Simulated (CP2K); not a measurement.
# Core excitations of hydrogen cyanide at the N K edge

The N K edge of one free molecule of hydrogen cyanide (CHN), computed by linear-response time-dependent DFT in CP2K (PBE with 45 % exact exchange, aug-cc-pVTZ basis) at a relaxed geometry; the core level is corrected by the GW2X method. Each line is drawn as a Gaussian of 0.5 eV full width. The dashed line marks the ionisation threshold.

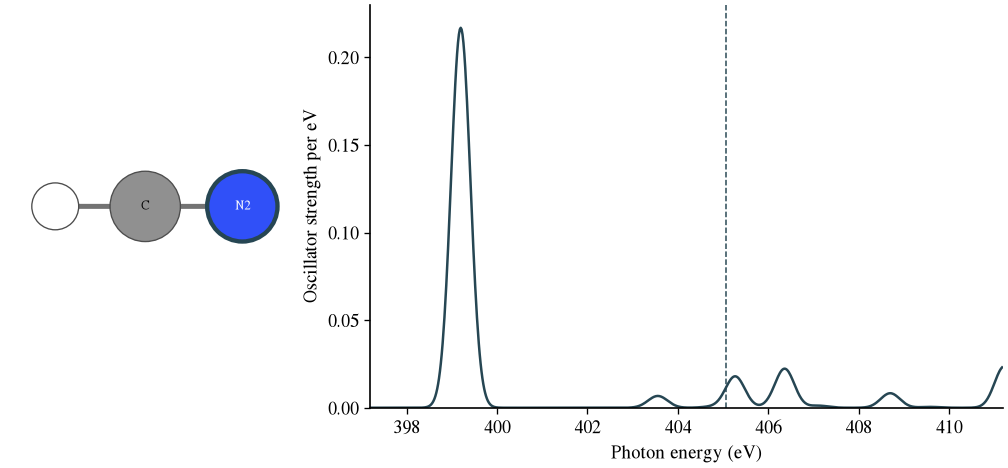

The first maximum lies at 399.2 eV, 5.9 eV below the threshold at 405.1 eV. Vibrations are left out, and the scale can be off by about 1 eV. Lines above the threshold stand for a continuum and depend on the basis set.

Run time: 14 s on 2 threads of Arm Neoverse V1, shared host (CP2K, core-level spectrum, PBEh(45%), all-electron, CHN, 3 atoms, basis aug-cc-pVTZ).
